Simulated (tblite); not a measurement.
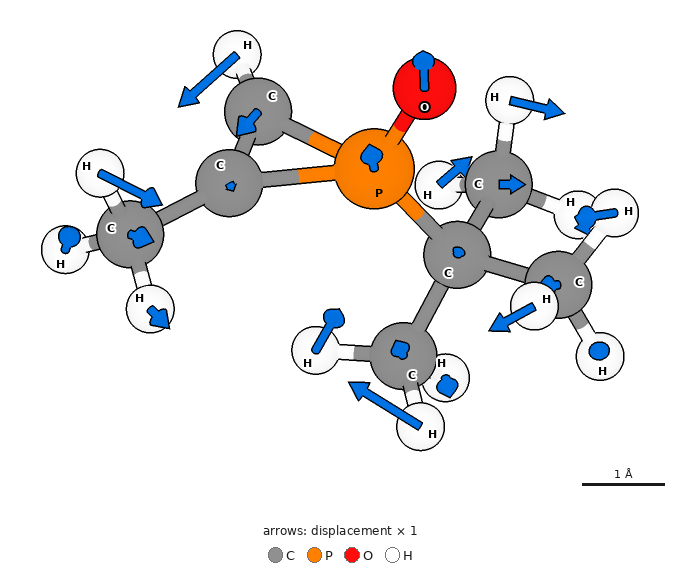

A relaxation of C7H13OP. The starting structure is drawn; blue arrows show the displacements, at their true length. The two geometries are superimposed by the best rigid fit.

Style: ball-and-stick. Shown at a tilt.

Computed with tblite, GFN2-xTB geometry optimisation, gas phase. 

What happened in the run?

After 178 geometry steps the energy has fallen by 80.1 kJ/mol. An H atom moves most after the best rigid fit: 1.06 Å. Largest moves by element: H 1.06 Å, O 0.82 Å, P 0.48 Å, C 0.47 Å. Some distances before and after: C–P 1.784 → 1.862 Å, C–H 1.134 → 1.089 Å, O–P 1.509 → 1.470 Å, C–C 1.508 → 1.473 Å. Bond angles that change, for instance: C–C–H 151.4° → 137.6°, C–P–O 112.3° → 124.1°, P–C–H 142.0° → 153.5°. Groups turn about C–C by about 45°, C–P by about 30°, C–C by about 30°.
